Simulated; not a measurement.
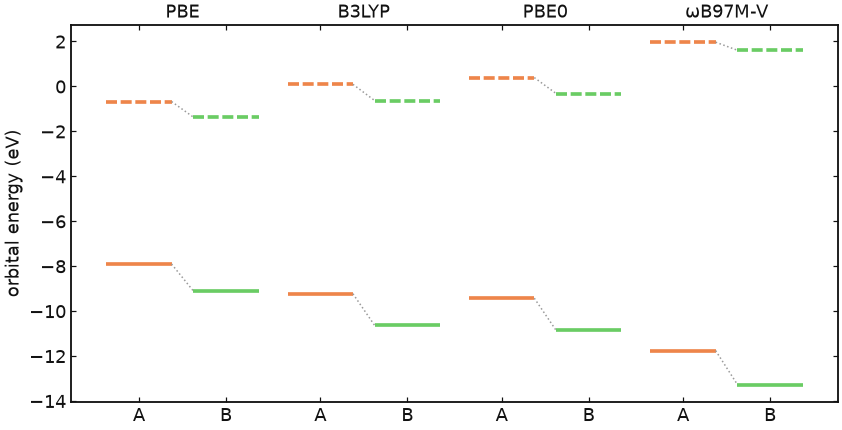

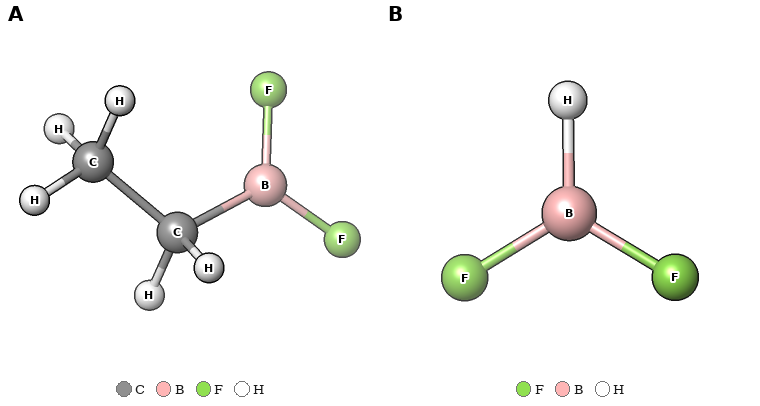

One change: A, C₂H₅BF₂ (SMILES CCB(F)F), becomes B, BHF₂ (SMILES FBF). C₂H₅ on B is replaced by H. HOMO (solid) and LUMO (dashed) computed in def2-TZVPP at PBE0-D4/def2-TZVP geometries, both minima by their frequencies, gas phase. Empty levels above zero depend strongly on the basis.

**What does the change do to HOMO and LUMO?**

PBE: the HOMO falls by 1.20 eV, the LUMO falls by 0.69 eV, and the separation goes from 7.23 to 7.74 eV. B3LYP: the HOMO falls by 1.41 eV, the LUMO falls by 0.72 eV, and the separation goes from 9.32 to 10.01 eV. PBE0: the HOMO falls by 1.43 eV, the LUMO falls by 0.71 eV, and the separation goes from 9.82 to 10.54 eV. ωB97M-V: the HOMO falls by 1.51 eV, the LUMO falls by 0.36 eV, and the separation goes from 13.73 to 14.88 eV.

**Do the functionals agree on the effect?**

They agree on the direction for both levels; the HOMO shift lies between −1.51 and −1.20 eV and the LUMO shift between −0.72 and −0.36 eV, while the separations themselves differ by up to 7.1 eV between functionals.

Known limits of this run: one conformer of each flexible molecule.
